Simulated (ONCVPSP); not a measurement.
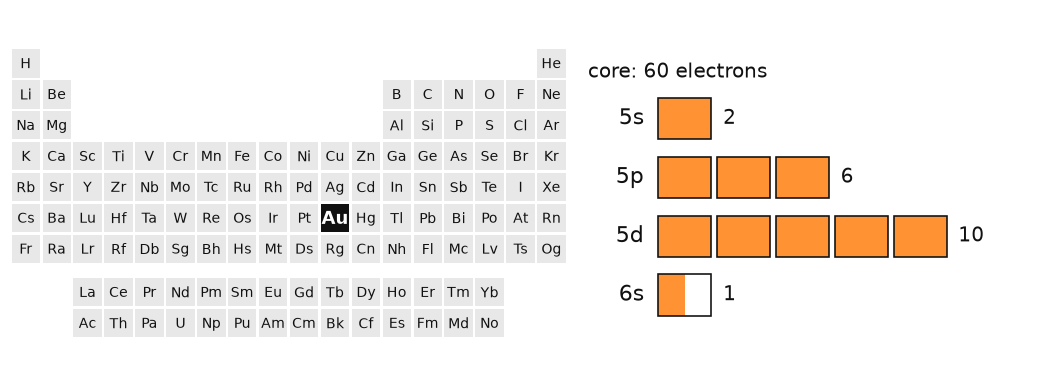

**Figure 1.** Left, the place of gold in the periodic table; right, the valence shells of the reference configuration: a box for each of the 2l + 1 orbitals, shaded by the share of the shell that is filled, with the electron count at the right.

Run report: Au, pseudopotential generation (part 1 of 2)

Gold (Au, Z = 79), core [Kr] 4d10 4f14, reference valence 5s2 5p6 5d10 6s1, valence charge 19. Computed at this level: ONCV potential, PBE, fully relativistic, made with ONCVPSP 4.0.1.

**Input**
```
# ATOM AND REFERENCE CONFIGURATION
# atsym  z   nc   nv     iexc    psfile
  Au 79.00   10    4        4      upf
#
#   n    l    f
    1    0    2.00
    2    0    2.00
    2    1    6.00
    3    0    2.00
    3    1    6.00
    3    2   10.00
    4    0    2.00
    4    1    6.00
    4    2   10.00
    4    3   14.00
    5    0    2.00
    5    1    6.00
    5    2   10.00
    6    0    1.00
#
# PSEUDOPOTENTIAL AND OPTIMIZATION
# lmax
    2
#
#   l,   rc,      ep,       ncon, nbas, qcut
    0    1.45    0.00    4    7    6.70
    1    1.15    0.00    4    8    7.30
    2    2.15    0.00    4    8    7.80
#
# LOCAL POTENTIAL
# lloc, lpopt,  rc(5),   dvloc0
    4    5    0.80    0.00
#
# VANDERBILT-KLEINMAN-BYLANDER PROJECTORs
# l, nproj, debl
    0    2    2.20
    1    3    0.80
    2    2    3.90
#
# MODEL CORE CHARGE
# icmod, fcfact, rcfact
    1    0.30    0.00
#
# LOG DERIVATIVE ANALYSIS
# epsh1, epsh2, depsh
   -5.00    5.00    0.04
#
# OUTPUT GRID
# rlmax, drl
    6.00    0.01
#
# TEST CONFIGURATIONS
# ncnf
    4
# nvcnf
#   n    l    f
    4
    5    0    2.00
    5    1    6.00
    5    2   10.00
    6    0    0.00
#
    4
    5    0    2.00
    5    1    6.00
    5    2    9.00
    6    0    0.00
#
    4
    5    0    2.00
    5    1    6.00
    5    2    8.00
    6    0    0.00
#
    4
    5    0    2.00
    5    1    5.00
    5    2   10.00
    6    0    1.00
#
```

Command:
```bash
oncvpspr.x < Au.dat > Au.out
```

**Log (extracts)**
```
ONCVPSP  (Optimized Norm-Conservinng Vanderbilt PSeudopotential)
relativistic version 4.0.1

#   n    l    f        energy (Ha)
    1    0    2.00    -2.9640719D+03
    2    0    2.00    -5.2254295D+02
    2    1    6.00    -4.3353477D+02    -5.0100331D+02
    3    0    2.00    -1.2331907D+02
    3    1    6.00    -9.8764731D+01    -1.1365341D+02
    3    2   10.00    -7.9554891D+01    -8.2754052D+01
    4    0    2.00    -2.6765300D+01
    4    1    6.00    -1.9075271D+01    -2.2645482D+01
    4    2   10.00    -1.1680170D+01    -1.2344908D+01
    4    3   14.00    -2.9109024D+00    -3.0509526D+00
    5    0    2.00    -3.9729321D+00
    5    1    6.00    -2.0339435D+00    -2.6393128D+00
    5    2   10.00    -2.3194165D-01    -2.8800108D-01
    6    0    1.00    -2.1242750D-01

Reference configufation results
  iterations    28
  all-electron total energy (Ha)   -1.90480965D+04

Begin loop to  construct optimized pseudo wave functions
and semi-local pseudopoentials for all angular momenta

Calculating optimized projector #   1

 for l=   0

    Fraction of norm inside rc  0.945153
    Optimizing pswf for qcut=   6.70 a_B^-1,  ecut=  22.42 Ha
    Residual kinetic energy error=  7.92D-04 Ha

    Energy error per electron        Cutoff
         Ha          eV             Ha
         0.01000     0.27211       16.60
         0.00100     0.02721       22.27
         0.00010     0.00272       55.46
         0.00001     0.00027       78.84

Calculating optimized projector #   2

 for l=   0

    Fraction of norm inside rc  0.053042
    Optimizing pswf for qcut=   6.70 a_B^-1,  ecut=  22.42 Ha
    Residual kinetic energy error=  5.30D-04 Ha

    Energy error per electron        Cutoff
         Ha          eV             Ha
         0.01000     0.27211       13.63
         0.00100     0.02721       20.76
         0.00010     0.00272       39.93
         0.00001     0.00027       73.74

WARNING wellstate: negative energy specified for n= 6 l=  1
WARNING scattering state with energy  0.25000000
WARNING will be used for the first projector

   Wellstate for l =  1  n =  6 kap= -2
     eigenvalue =   0.2500
     asymptotic potential =   0.7500
     half-point radius =  3.8650

   Wellstate for l =  1  n =  7 kap= -2
     eigenvalue =   1.0500
     asymptotic potential =   1.5500
     half-point radius =  4.5176

Calculating optimized projector #   1

 for l=   1

    Fraction of norm inside rc  0.594723
    Optimizing pswf for qcut=   7.30 a_B^-1,  ecut=  26.61 Ha
    Residual kinetic energy error=  8.00D-03 Ha

    Energy error per electron        Cutoff
         Ha          eV             Ha
         0.01000     0.27211       25.55
         0.00100     0.02721      121.47
         0.00010     0.00272      155.13
         0.00001     0.00027      204.46

Calculating optimized projector #   2

 for l=   1

    Fraction of norm inside rc  0.051366
    Optimizing pswf for qcut=   7.30 a_B^-1,  ecut=  26.61 Ha
    Residual kinetic energy error=  1.52D-03 Ha

    Energy error per electron        Cutoff
         Ha          eV             Ha
         0.01000     0.27211       11.76
         0.00100     0.02721       28.34
         0.00010     0.00272       85.70
         0.00001     0.00027      196.09

Calculating optimized projector #   3

 for l=   1

    Fraction of norm inside rc  0.036255
    Optimizing pswf for qcut=   7.30 a_B^-1,  ecut=  26.61 Ha
    Residual kinetic energy error=  1.48D-03 Ha

    Energy error per electron        Cutoff
         Ha          eV             Ha
         0.01000     0.27211       11.01
         0.00100     0.02721       28.12
         0.00010     0.00272       73.87
         0.00001     0.00027      160.46

   Wellstate for l =  1  n =  6 kap=  1
     eigenvalue =  -1.8393

   Wellstate for l =  1  n =  7 kap=  1
     eigenvalue =   0.9814

Calculating optimized projector #   1

 for l=   1

    Fraction of norm inside rc  0.704293
    Optimizing pswf for qcut=   7.30 a_B^-1,  ecut=  26.61 Ha
    Residual kinetic energy error=  8.26D-03 Ha

    Energy error per electron        Cutoff
         Ha          eV             Ha
         0.01000     0.27211       25.36
         0.00100     0.02721      129.22
         0.00010     0.00272      158.42
         0.00001     0.00027      213.24

Calculating optimized projector #   2

 for l=   1

    Fraction of norm inside rc  0.048448
    Optimizing pswf for qcut=   7.30 a_B^-1,  ecut=  26.61 Ha
    Residual kinetic energy error=  1.66D-03 Ha

    Energy error per electron        Cutoff
         Ha          eV             Ha
         0.01000     0.27211       11.57
         0.00100     0.02721       29.21
         0.00010     0.00272       81.70
         0.00001     0.00027      151.56

Calculating optimized projector #   3

 for l=   1

    Fraction of norm inside rc  0.032920
    Optimizing pswf for qcut=   7.30 a_B^-1,  ecut=  26.61 Ha
    Residual kinetic energy error=  1.59D-03 Ha

    Energy error per electron        Cutoff
         Ha          eV             Ha
         0.01000     0.27211       11.52
         0.00100     0.02721       28.88
         0.00010     0.00272       63.18
         0.00001     0.00027      146.61

   Wellstate for l =  2  n =  8 kap= -3
     eigenvalue =   3.6681
     asymptotic potential =   4.1681
     half-point radius =  3.9934

Calculating optimized projector #   1

 for l=   2

    Fraction of norm inside rc  0.794693
    Optimizing pswf for qcut=   7.79 a_B^-1,  ecut=  30.37 Ha
    Residual kinetic energy error=  4.21D-08 Ha

    Energy error per electron        Cutoff
         Ha          eV             Ha
         0.01000     0.27211       14.88
         0.00100     0.02721       19.03
         0.00010     0.00272       22.39
         0.00001     0.00027       25.27

Calculating optimized projector #   2

 for l=   2

    Fraction of norm inside rc  0.158440
    Optimizing pswf for qcut=   7.79 a_B^-1,  ecut=  30.37 Ha
    Residual kinetic energy error=  5.08D-07 Ha

    Energy error per electron        Cutoff
         Ha          eV             Ha
         0.01000     0.27211       16.27
         0.00100     0.02721       20.48
         0.00010     0.00272       24.07
         0.00001     0.00027       26.96

   Wellstate for l =  2  n =  8 kap=  2
     eigenvalue =   3.6120

Calculating optimized projector #   1

 for l=   2

    Fraction of norm inside rc  0.829621
    Optimizing pswf for qcut=   7.79 a_B^-1,  ecut=  30.37 Ha
    Residual kinetic energy error=  6.01D-08 Ha

    Energy error per electron        Cutoff
         Ha          eV             Ha
         0.01000     0.27211       15.50
         0.00100     0.02721       19.55
         0.00010     0.00272       22.86
         0.00001     0.00027       25.61

Calculating optimized projector #   2

 for l=   2

    Fraction of norm inside rc  0.161995
    Optimizing pswf for qcut=   7.79 a_B^-1,  ecut=  30.37 Ha
    Residual kinetic energy error=  8.31D-07 Ha

    Energy error per electron        Cutoff
         Ha          eV             Ha
         0.01000     0.27211       16.80
         0.00100     0.02721       21.10
         0.00010     0.00272       24.69
         0.00001     0.00027       27.50

Construct Vanderbilt / Kleinmman-Bylander projectors

B matrix Hermiticity error, ll=  0  kap= -1
   1   2    6.5130D-04

  Orthonormal projector coefficients  2.7733E+01  3.4471E+00

B matrix Hermiticity error, ll=  1  kap= -2
   1   2    3.6567D-04
   1   3   -4.4006D-04
   2   3    4.0415D-05

  Orthonormal projector coefficients -2.0728E+02  2.3338E+01  3.9485E+00

B matrix Hermiticity error, ll=  1  kap=  1
   1   2    5.0951D-04
   1   3   -5.7291D-04
   2   3    4.3467D-05

  Orthonormal projector coefficients  1.9111E+02  2.3851E+01  4.5033E+00

B matrix Hermiticity error, ll=  2  kap= -3
   1   2    3.5519D-04

  Orthonormal projector coefficients  1.5587E+01  1.9638E+00

B matrix Hermiticity error, ll=  2  kap=  2
   1   2    3.8169D-04

  Orthonormal projector coefficients  2.2886E+01  3.2060E+00

 Orthonormal scalar projector coefficients, l =  1
 -1.2887E+02  5.4672E+01  2.3330E+01  3.9826E+00  4.7083E-02  2.4320E-03

 Orthonormal spin-orbit projector coefficients, l =  1
 -1.9285E+02 -7.2508E+01 -2.7773E+00  1.6073E+00  2.6170E-01 -3.6711E-02

 Orthonormal scalar projector coefficients, l =  2
  1.8325E+01  2.6250E+00  1.6763E-02  3.1645E-05

 Orthonormal spin-orbit projector coefficients, l =  2
 -3.5563E+00  1.1192E-01  2.8821E-02 -9.8859E-04

Model core correction analysis
  based on d2Exc/dn_idn_j

d2excae - all-electron derivatives

   -2.470668D-02   -2.061720D-02   -9.703279D-03   -1.271311D-03
   -2.061847D-02   -1.933337D-02   -1.142222D-02   -1.490556D-03
   -9.724352D-03   -1.148692D-02   -1.097369D-02   -2.945570D-03
   -1.317249D-03   -1.659431D-03   -3.419676D-03   -2.485571D-03

d2excps - pseudofunction derivatives with no core correction

   -5.142681D-02   -3.377379D-02   -1.452484D-02   -3.290883D-03
   -3.377741D-02   -3.079564D-02   -1.704654D-02   -2.389082D-03
   -1.455710D-02   -1.714509D-02   -1.569564D-02   -4.142144D-03
   -3.362015D-03   -2.645929D-03   -4.863272D-03   -3.605738D-03

rms 2nd derivative error    9.147954E-03

Polynomial model core charge

d2excps - pseudofunction derivatives with core correction

   -2.539479D-02   -2.312464D-02   -1.182521D-02   -1.256894D-03
   -2.312643D-02   -2.451660D-02   -1.527981D-02   -1.671845D-03
   -1.185703D-02   -1.537765D-02   -1.517808D-02   -3.965053D-03
   -1.326289D-03   -1.927065D-03   -4.681689D-03   -3.425645D-03

rms 2nd derivative error    2.503542E-03

Pseudoatom total energy -137.415626

Diagnostic tests using Vanderbilt-Kleinman-Bylander pseudopotentials
  relativistic with J = L +/- 1/2 projectors

   l  kap   rcore       rmatch      e in        delta e    norm test   slope test

   0  -1   1.4573878   1.5016372  -3.9729321   0.0000146   1.0003807   1.0003697
   0  -1   1.4573878   1.5016372  -0.2124275   0.0000082   1.0000612   1.0000475

   1  -2   1.1541277   1.1891695  -2.0339435  -0.0000585   1.0002207   1.0002884
   1   1   1.1541277   1.1891695  -2.6393128  -0.0000102   1.0002656   1.0002764
   1  -2   1.1541277   1.1891695   0.2500000  -0.0000005   1.0005363   1.0005363
   1   1   1.1541277   1.1891695   0.1814022   0.0000072   1.0006151   1.0006151
   1  -2   1.1541277   1.1891695   1.0500000   0.0000021   1.0006105   1.0006105
   1   1   1.1541277   1.1891695   0.9969274   0.0000192   1.0006898   1.0006898

   2  -3   2.1500268   2.2153062  -0.2319416  -0.0000008   1.0000620   1.0000776
   2   2   2.1500268   2.2153062  -0.2880011   0.0000023   1.0000688   1.0000708
   2  -3   2.1500268   2.2153062   3.6680584   0.0000388   1.0002142   1.0002142
   2   2   2.1500268   2.2153062   3.6488372   0.0000368   1.0002303   1.0002303

Diagnostic tests using Vanderbilt-Kleinman-Bylander pseudopotentials
  relativistic with scalar and spin-orbit non-local projectors

   l  kap   rcore       rmatch      e in        delta e    norm test   slope test

   0  -1   1.4573878   1.5016372  -3.9729321   0.0000146   1.0003807   1.0003697
   0  -1   1.4573878   1.5016372  -0.2124275   0.0000082   1.0000612   1.0000475

   1  -2   1.1541277   1.1891695  -2.0339435  -0.0078567   0.9999040   0.9936998
   1   1   1.1541277   1.1891695  -2.6393128  -0.0097561   1.0001380   0.9957025
   1  -2   1.1541277   1.1891695   0.2500000  -0.0091048   0.9996399   0.9996399
   1   1   1.1541277   1.1891695   0.1814022  -0.0079930   0.9994728   0.9994728
   1  -2   1.1541277   1.1891695   1.0500000  -0.0075836   0.9996169   0.9996169
   1   1   1.1541277   1.1891695   0.9969274  -0.0061026   0.9995489   0.9995489

   2  -3   2.1500268   2.2153062  -0.2319416  -0.0050927   1.0035804   0.9935890
   2   2   2.1500268   2.2153062  -0.2880011  -0.0058246   1.0039224   0.9945074
   2  -3   2.1500268   2.2153062   3.6680584  -0.0000824   0.9998372   0.9998372
   2   2   2.1500268   2.2153062   3.6488372  -0.0004012   1.0000476   1.0000476

Ghost test for J = L + 1/2

 Testing for bound ghosts
   n   l    E NL Schr. Eq   E Basis Diag.   E Cutoff

       0                       -6.582895     89.71  WARNING - GHOST(-)
   1   0       -3.972918       -3.972903     89.71
   2   0       -0.212419       -0.132204     89.71

       1                      -66.714156    296.75  WARNING - GHOST(-)
   2   1       -2.034002       -2.033287    296.75

   3   2       -0.231942       -0.231492     74.69

 Testing for highly-localized positive-energy ghosts
       l    <radius>/rc     E Basis Diag.   E Cutoff

       1        0.644072       10.703630    296.75  WARNING - GHOST(+)

       2        0.996411       18.023209     74.69  WARNING - GHOST(+)

Ghost test for J = L - 1/2

 Testing for bound ghosts
   n   l    E NL Schr. Eq   E Basis Diag.   E Cutoff

       0                       -6.582895     89.71  WARNING - GHOST(-)
   1   0       -3.972918       -3.972903     89.71
   2   0       -0.212419       -0.132204     89.71

   2   1       -2.639323       -2.639140    296.75

   3   2       -0.287999       -0.287755     74.69

 Testing for highly-localized positive-energy ghosts
       l    <radius>/rc     E Basis Diag.   E Cutoff

       1        0.638765       19.235047    296.75  WARNING - GHOST(+)

       1        0.790408      174.847168    296.75  WARNING - GHOST(+)

       1        0.564395      328.837207    296.75  WARNING - GHOST(+)

       2        0.221798       26.452923     74.69  WARNING - GHOST(+)

Test configuration 0

   n   l kap    f        eae           eps        diff
   1   0  -1  2.0000-2964.07192164
   2   0  -1  2.0000 -522.54295263
   2   1  -2  4.0000 -433.53477167
   2   1   1  2.0000 -501.00330787
   3   0  -1  2.0000 -123.31907158
   3   1  -2  4.0000  -98.76473052
   3   1   1  2.0000 -113.65341220
   3   2  -3  6.0000  -79.55489079
   3   2   2  4.0000  -82.75405189
   4   0  -1  2.0000  -26.76530042
   4   1  -2  4.0000  -19.07527050
   4   1   1  2.0000  -22.64548187
   4   2  -3  6.0000  -11.68016999
   4   2   2  4.0000  -12.34490780
   4   3  -4  8.0000   -2.91090244
   4   3   3  6.0000   -3.05095257
   5   0  -1  2.0000   -3.97293213   -3.97291754    1.46E-05
   5   1  -2  4.0000   -2.03394354   -2.03400205   -5.85E-05
   5   1   1  2.0000   -2.63931281   -2.63932301   -1.02E-05
   5   2  -3  6.0000   -0.23194165   -0.23194248   -8.33E-07
   5   2   2  4.0000   -0.28800108   -0.28799880    2.28E-06
   6   0  -1  1.0000   -0.21242750   -0.21241934    8.16E-06

    Total energies and differences
      AE_ref= -1.90480965E+04  AE_tst= -1.90480965E+04  dif=  0.00E+00
      PS_ref= -1.37415626E+02  PS_tst= -1.37415626E+02  dif= -1.34E-12
      PSP excitation error=  1.34E-12

Test configuration 1

   n   l kap    f        eae           eps        diff
   1   0  -1  2.0000-2964.38469095
   2   0  -1  2.0000 -522.85229136
   2   1  -2  4.0000 -433.84411468
   2   1   1  2.0000 -501.31290544
   3   0  -1  2.0000 -123.62900212
   3   1  -2  4.0000  -99.07467948
   3   1   1  2.0000 -113.96331933
   3   2  -3  6.0000  -79.86456781
   3   2   2  4.0000  -83.06369816
   4   0  -1  2.0000  -27.07572728
   4   1  -2  4.0000  -19.38567856
   4   1   1  2.0000  -22.95589097
   4   2  -3  6.0000  -11.99047607
   4   2   2  4.0000  -12.65521945
   4   3  -4  8.0000   -3.22130129
   4   3   3  6.0000   -3.36133989
   5   0  -1  2.0000   -4.28512488   -4.28702518   -1.90E-03
   5   1  -2  4.0000   -2.34839483   -2.34879179   -3.97E-04
   5   1   1  2.0000   -2.95254619   -2.95337440   -8.28E-04
   5   2  -3  6.0000   -0.54136310   -0.54132901    3.41E-05
   5   2   2  4.0000   -0.59895937   -0.59898080   -2.14E-05
   6   0  -1  0.0000   -0.48590603   -0.48590603    0.00E+00

    Total energies and differences
      AE_ref= -1.90480965E+04  AE_tst= -1.90477500E+04  dif=  3.46E-01
      PS_ref= -1.37415626E+02  PS_tst= -1.37069118E+02  dif=  3.47E-01
      PSP excitation error= -6.90E-05

Test configuration 2

   n   l kap    f        eae           eps        diff
   1   0  -1  2.0000-2964.87154194
   2   0  -1  2.0000 -523.34058789
   2   1  -2  4.0000 -434.33240130
   2   1   1  2.0000 -501.80110342
   3   0  -1  2.0000 -124.11629011
   3   1  -2  4.0000  -99.56193806
   3   1   1  2.0000 -114.45065701
   3   2  -3  6.0000  -80.35206616
   3   2   2  4.0000  -83.55123566
   4   0  -1  2.0000  -27.56238249
   4   1  -2  4.0000  -19.87228725
   4   1   1  2.0000  -23.44255053
   4   2  -3  6.0000  -12.47709332
   4   2   2  4.0000  -13.14185544
   4   3  -4  8.0000   -3.70756358
   4   3   3  6.0000   -3.84764234
   5   0  -1  2.0000   -4.76669735   -4.76828279   -1.59E-03
   5   1  -2  4.0000   -2.82194319   -2.82235762   -4.14E-04
   5   1   1  2.0000   -3.43087604   -3.43159805   -7.22E-04
   5   2  -3  5.4000   -0.97962482   -0.97959338    3.14E-05
   5   2   2  3.6000   -1.04230914   -1.04225980    4.93E-05
   6   0  -1  0.0000   -0.83621255   -0.83621255    0.00E+00

    Total energies and differences
      AE_ref= -1.90480965E+04  AE_tst= -1.90469699E+04  dif=  1.13E+00
      PS_ref= -1.37415626E+02  PS_tst= -1.36289002E+02  dif=  1.13E+00
      PSP excitation error= -4.75E-05

Test configuration 3

   n   l kap    f        eae           eps        diff
   1   0  -1  2.0000-2965.42143620
   2   0  -1  2.0000 -523.89243536
   2   1  -2  4.0000 -434.88426766
   2   1   1  2.0000 -502.35289535
   3   0  -1  2.0000 -124.66571070
   3   1  -2  4.0000 -100.11129105
   3   1   1  2.0000 -115.00021169
   3   2  -3  6.0000  -80.90190979
   3   2   2  4.0000  -84.10117028
   4   0  -1  2.0000  -28.11011913
   4   1  -2  4.0000  -20.41984734
   4   1   1  2.0000  -23.99028785
   4   2  -3  6.0000  -13.02458799
   4   2   2  4.0000  -13.68941773
   4   3  -4  8.0000   -4.25426739
   4   3   3  6.0000   -4.39443478
   5   0  -1  2.0000   -5.30413928   -5.30563473   -1.50E-03
   5   1  -2  4.0000   -3.34745534   -3.34795770   -5.02E-04
   5   1   1  2.0000   -3.96339807   -3.96408888   -6.91E-04
   5   2  -3  4.8000   -1.46516294   -1.46509093    7.20E-05
   5   2   2  3.2000   -1.53313156   -1.53290921    2.22E-04
   6   0  -1  0.0000   -1.22205217   -1.22205217    0.00E+00

    Total energies and differences
      AE_ref= -1.90480965E+04  AE_tst= -1.90457249E+04  dif=  2.37E+00
      PS_ref= -1.37415626E+02  PS_tst= -1.35044097E+02  dif=  2.37E+00
      PSP excitation error=  3.13E-05

Test configuration 4

   n   l kap    f        eae           eps        diff
   1   0  -1  2.0000-2964.64637631
   2   0  -1  2.0000 -523.09082650
   2   1  -2  4.0000 -434.08374258
   2   1   1  2.0000 -501.55512443
   3   0  -1  2.0000 -123.85943087
   3   1  -2  4.0000  -99.30513880
   3   1   1  2.0000 -114.19437807
   3   2  -3  6.0000  -80.09463454
   3   2   2  4.0000  -83.29395769
   4   0  -1  2.0000  -27.30396225
   4   1  -2  4.0000  -19.61359390
   4   1   1  2.0000  -23.18414053
   4   2  -3  6.0000  -12.21741764
   4   2   2  4.0000  -12.88240230
   4   3  -4  8.0000   -3.44467459
   4   3   3  6.0000   -3.58502513
   5   0  -1  2.0000   -4.47383214   -4.48351014   -9.68E-03
   5   1  -2  3.3333   -2.51422660   -2.51689852   -2.67E-03
   5   1   1  1.6667   -3.13137604   -3.13581173   -4.44E-03
   5   2  -3  6.0000   -0.65782273   -0.65773282    8.99E-05
   5   2   2  4.0000   -0.72128578   -0.72108511    2.01E-04
   6   0  -1  1.0000   -0.53408719   -0.53461201   -5.25E-04

    Total energies and differences
      AE_ref= -1.90480965E+04  AE_tst= -1.90456256E+04  dif=  2.47E+00
      PS_ref= -1.37415626E+02  PS_tst= -1.34943165E+02  dif=  2.47E+00
      PSP excitation error= -1.61E-03
```

(Continued in part 2.) Outcome of the run: generated, with a ghost state.

Run time: the ONCVPSP run behind this took 5.7 s (wall time) on one thread (processor not recorded).
